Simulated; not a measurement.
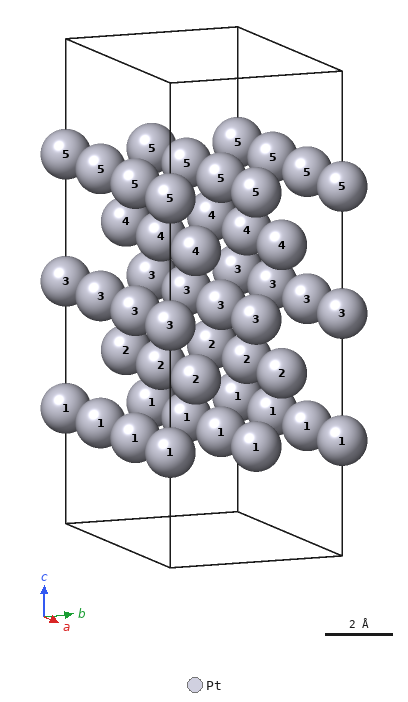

Figure 1. The input geometry (spheres-only view of the 3 × 2 repeat of the cell, with the vacuum cut short, seen slightly off an axis; atoms are numbered from 1 in the order of the input). An atom can appear more than once, as a periodic image.

Single-point calculation, with input and output: Pt

Pt (slab, 5 atoms in the cell), computed with DFT, PBEsol, all-electron LAPW, Dirac equation with spin-orbit coupling.

The run did not end well. It belongs to a series of runs on one base structure; here: spin-orbit coupling on, LAPW. Figures and captions count atoms from 1; the log counts them from 0 in places.

### The input
```yaml
crystal:
  lattice:
    - [2.7712080012, 0.0, 0.0]
    - [0.0, 2.7712080012, 0.0]
    - [0.0, 0.0, 23.8382]
  atoms:
    - { symbol: Pt, position: [0.0, 0.0, 0.3382467083] }
    - { symbol: Pt, position: [0.5, 0.5, 0.4182364288] }
    - { symbol: Pt, position: [0.0, 0.0, 0.5] }
    - { symbol: Pt, position: [0.5, 0.5, 0.5817635707] }
    - { symbol: Pt, position: [0.0, 0.0, 0.6617532922] }
kpoints:
  mp_grid: { grid: [13, 13, 1] }
scf:
  occupations: { method: fermi_dirac, width: 0.08 }
hamiltonian:
  xc: pbesol
  pseudopotentials: { kind: all_electron, lapw: { basis_error: 0.001 } }
output:
  forces: true
  stress: true
  eigenvalues: true
efield:
  axis: 3
  amplitude: 0
  dipole_correction: true
magnetization:
  noncollinear: true
  spin_orbit: true
```

Run on 2 threads of Arm Neoverse V2, 24 GiB of memory available, shared host.

Launch command:
```bash
dft run input.yaml --threads 2 --pin off --max-ram 4096MiB --backend cpu --events-out ev --progress --plain --runs-dir out
```

### What the program printed
```
LAPW: plane waves up to 8.563 Å⁻¹, error target 1.0e-3 eV per atom; Dirac's equation on spinors; Pt in spheres of 1.367 Å, 42 of its electrons in bands (how accurate: hamiltonian.pseudopotentials.lapw.basis_error, Limitations)
Engine: dft, aarch64-unknown-linux-gnu
Pseudopotentials: kind: all_electron
Pseudopotential: Pt, LAPW, valence charge 42, lapw/all_electron/dirac/gaussian/Pt, Dirac's equation, gaussian nucleus
Functional definition: PBEsol
  exchange = pbesol_x
  correlation = pbesol_c
non-collinear run that drives no moment, with spin-orbit: no starting moment large enough to seed its density (crystal.atoms[].spin), no starting occupations that ask for one, no magnetisation constraint and no magnetic field, so the semilocal B_xc is pinned to zero
Crystal: 5 atoms, lattice volume = 183.068 Å³
Basis set: ecut = 279.38733213186686 eV, 1965 PW (Γ), exchange–correlation at level 2
Bands: 252, of which v1, the nominal top of the filled ones, is band 210 counted from 1 (209 counted from 0)
Symmetry: 8 space group operations + 8 with time reversal
k-points: 28 of 169
Non-local potential: Pt, projectors of the file, none
Initial density: superposition of atomic densities (neutral atoms: chi_scale 0, normalization atom)
Initial wavefunctions: plane waves of lowest kinetic energy (no species holds an atomic orbital)
Functional: x = pbesol(κ = 0.804, μ = 0.12345679012345678), c = pbesol(β = 0.046)
iter 1 solved again at ethr=1.85e-3 eV; its pass at ethr=1.00e-1 eV (dr2=3.88e0 eV) is discarded
SCF iter   1: F=—  HF=-2508620.014290 eV  |F-HF|=—  |Δ(HF+E_count)|=         —  Δρ=2.56e-2  dr2=3.88e0  dr2_m=0.00e0 (ungated)  ethr=1.85e-3  |M|=0.00e0 ∫|m|=0.00e0 μB  β_m=1.00  p=0.000 e·Å  D=1.07e-13 V/Å  ΔV_dip=-0.00 eV  dr2_dipole=8.19e-15  V_vac-E_F(+/−)=4.61/4.61 eV  ⟨swp⟩=2.1  Hψ=43608  notcnv=0
efield: sawtooth ramp at fractional position 0.9500 (placed from the atoms, in the widest stretch of the axis that holds none; the zero of the levels goes with the place), width 0.1000; the density the first Hamiltonian is built on has a dipole p = 0.000 e·Å; the dipole correction subtracts the counter field D = 4.41e-13 V/Å, which shifts the + side's vacuum level by -0.00 eV against the − side's; the planar-averaged density in the ramp window peaks in size at 5.2e-7 e/Å³
preconditioner: auto → LDOS  [metal: Δε(μ)=0.013 eV  Ē_g=11.492 eV  σ=0.080 eV  W_gap=0.04  n_scr=72 (ndim 8)  ℏωp=19.4 eV  f_vac=0.566  D(μ)=7.29/eV (n_scr^D=64)  β→1.0]
spin=Noncollinear: LDOS preconditioning applied to the charge; magnetization (m_x, m_y, m_z) channels mix plain (no charge-response kernel on spin).
SCF iter   2: F=—  HF=-2508619.563446 eV  |F-HF|=—  |Δ(HF+E_count)|=   4.51e-1  Δρ=1.07e-2  dr2=1.08e0  dr2_m=0.00e0 (ungated)  ethr=1.85e-3  |M|=0.00e0 ∫|m|=0.00e0 μB  β_m=0.78  p=-0.000 e·Å  D=-1.41e-6 V/Å  ΔV_dip=0.00 eV  dr2_dipole=3.13e-11  V_vac-E_F(+/−)=5.76/5.76 eV  ⟨swp⟩=2.8  Hψ=21778  notcnv=0
SCF iter   3: F=—  HF=-2508618.095430 eV  |F-HF|=—  |Δ(HF+E_count)|=    1.47e0  Δρ=5.82e-3  dr2=2.83e-1  dr2_m=0.00e0 (ungated)  ethr=5.15e-4  |M|=0.00e0 ∫|m|=0.00e0 μB  β_m=0.65  p=-0.000 e·Å  D=-5.23e-7 V/Å  ΔV_dip=0.00 eV  dr2_dipole=5.17e-12  V_vac-E_F(+/−)=5.63/5.63 eV  ⟨swp⟩=3.0  Hψ=21221  notcnv=0
SCF iter   4: F=—  HF=-2508617.974856 eV  |F-HF|=—  |Δ(HF+E_count)|=         —  Δρ=1.75e-3  dr2=6.59e-2  dr2_m=0.00e0 (ungated)  ethr=1.35e-4  |M|=0.00e0 ∫|m|=0.00e0 μB  β_m=0.59  p=-0.000 e·Å  D=-5.51e-7 V/Å  ΔV_dip=0.00 eV  dr2_dipole=2.44e-11  V_vac-E_F(+/−)=5.64/5.64 eV  ⟨swp⟩=2.0  Hψ=20773  notcnv=0
the basis was enlarged: its passes take 9.0 MiB over the memory plan, 2 of 2 planned eigensolver slots
iter 5 solved again at ethr=1.45e-6 eV; its pass at ethr=3.14e-5 eV (dr2=3.05e-3 eV) is discarded
SCF iter   5: F=—  HF=-2508617.970416 eV  |F-HF|=—  |Δ(HF+E_count)|=   4.44e-3  Δρ=5.19e-4  dr2=3.05e-3  dr2_m=0.00e0 (ungated)  ethr=1.45e-6  |M|=0.00e0 ∫|m|=0.00e0 μB  β_m=0.64  p=-0.000 e·Å  D=-2.89e-7 V/Å  ΔV_dip=0.00 eV  dr2_dipole=2.46e-11  V_vac-E_F(+/−)=5.72/5.72 eV  ⟨swp⟩=2.0  Hψ=35046  notcnv=0
SCF iter   6: F=—  HF=-2508617.970374 eV  |F-HF|=—  |Δ(HF+E_count)|=   4.21e-5  Δρ=2.37e-4  dr2=2.99e-4  dr2_m=0.00e0 (ungated)  ethr=1.45e-6  |M|=0.00e0 ∫|m|=0.00e0 μB  β_m=0.55  p=-0.000 e·Å  D=-5.78e-8 V/Å  ΔV_dip=0.00 eV  dr2_dipole=9.97e-12  V_vac-E_F(+/−)=5.72/5.72 eV  ⟨swp⟩=2.0  Hψ=20576  notcnv=0
```

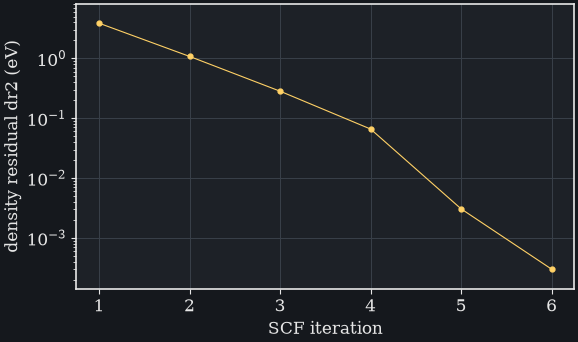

Figure 2. Convergence of the self-consistent field: density residual dr2 against the SCF iteration. The run ended after 6 iterations.

### Outcome

```tsv
quantity	value
outcome	stopped at the time limit
wall time	15 min (CPU time 30 min)
peak memory	3.5 GiB
```

### Diagnosis

The run was cut off by its time limit, so the output is incomplete.
